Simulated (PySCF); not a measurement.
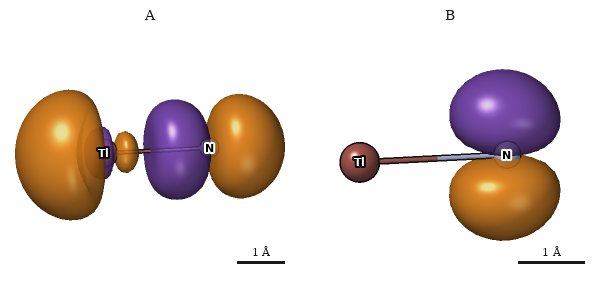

Figure. TlN (triplet). Two frontier α-spin orbitals, each drawn at the value that holds 80 % of its norm (orange and purple are the two phases), in no order; of a degenerate pair one member is drawn.

Core potentials replace the inner electrons of Tl.

All numbers below come from PBE0/aug-cc-pVDZ(-PP), non-relativistic Hamiltonian with scalar-relativistic core potentials where named, at a bond length of 2.332 Å (PySCF).

Question: Name the orbitals and rank them from lowest to highest energy.

Answer: Orbital B: π, occupied in this spin, −7.92 eV; mainly on N (95 %).
Orbital A: σ, occupied in this spin, −6.23 eV; shared between the atoms (Tl 35 %, N 65 %).
